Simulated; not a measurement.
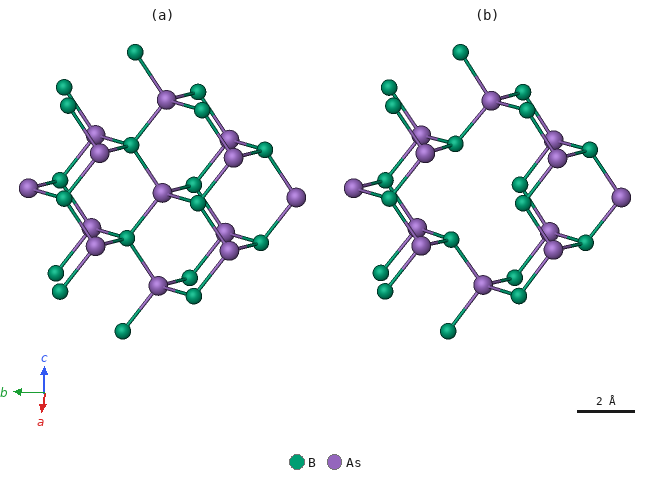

Left: perfect BAs. Right: the same region with one point defect, after relaxing the atoms in a supercell of 64 sites. Style: ball-and-stick. Shown: the atoms within 5.4 Å of one point, in a slice 5.0 Å thick across the line of sight, from a free direction.

All numbers below come from an electronic-structure code, DFT, PBEsol, PAW, plane waves. Set-up: plane-wave cutoff 420 eV; k-point mesh 1 × 1 × 1; mesh shifted by (0.25, 0.25, 0.25); collinear spin. Fermi-Dirac smearing of 0.01 eV. A uniform background neutralises the charged cell. The axes drawn are those of the host's conventional cell.

Question: What kind of defect was made?

Answer: An arsenic atom is taken out (a vacancy).

The charge state of the cell is −2.

Question: What does the relaxation do around it?

Answer: Around the empty As site the host had 4 B at 2.06 Å; after relaxation the nearest atoms are 4 B at 2.08 to 2.12 Å. Of the host's atoms, a boron atom moves furthest from its site, by 0.06 Å. The cell's net moment is 3.00 μB.

Limits of the set-up: the cell is charged, on a uniform background, and energies carry no finite-size correction.

Timing: the PBEsol relaxation behind this (63 atoms in its input) needed 7.7 s on one NVIDIA GB300 GPU, with 8 threads of Arm Neoverse V2. The command was `dft run in.yaml --threads 8 --pin off --max-ram 118750MiB --runs-dir r --events-out ev --progress --plain --backend cuda --devices 0,`. The machine was shared with other jobs. The program was a development build.
